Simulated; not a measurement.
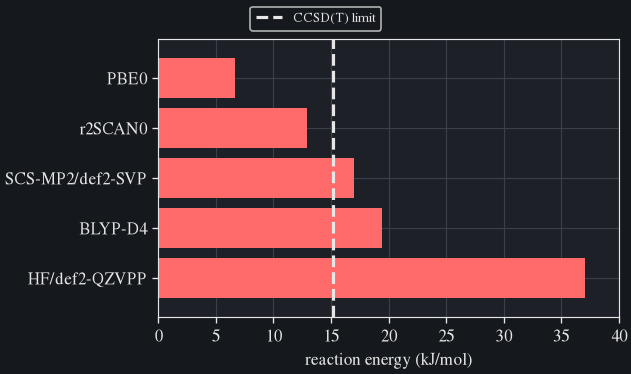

Electronic reaction energy of AlBSiH₆O ([AlH2][BH]O[SiH3]) + AlH₃Se ([AlH2][SeH]) → AlSiH₅Se ([AlH2][Se][SiH3]) + AlBH₄O (O[BH][AlH2]) (SMILES in brackets) at several levels (functionals in def2-TZVPP unless a basis is named), isolated molecules at PBE0-D4 triple-zeta geometries, minima by their frequencies, no zero-point or thermal terms. The line is frozen-core CCSD(T) at the basis limit (MP2 extrapolated from triple and quadruple zeta, plus CCSD(T) less MP2 in a smaller set). No dispersion term is added to PBE0 and r2SCAN0. The distance of SCS-MP2/def2-SVP to the limit includes basis error.

Q: What do zero-point energy and temperature add?

A: Zero-point change 9.3 kJ/mol; at 298.15 K and 1 bar the CCSD(T) limit plus thermal terms gives an enthalpy of reaction of 24.1 and a free energy of 23.9 kJ/mol (harmonic PBE0-D4 modes, ideal gas).

Q: Give the values.

A:
```
           level  kJ/mol  less CCSD(T) limit
            PBE0     6.6                −8.5
         r2SCAN0    12.9                −2.2
SCS-MP2/def2-SVP    17.0                 1.9
         BLYP-D4    19.4                 4.3
   HF/def2-QZVPP    37.1                21.9
   CCSD(T) limit    15.1                 0.0
```

Note: no scalar relativity up to krypton; outer-core shells are correlated without core-valence functions, which makes the correlated values less sure; one conformer of each flexible molecule.
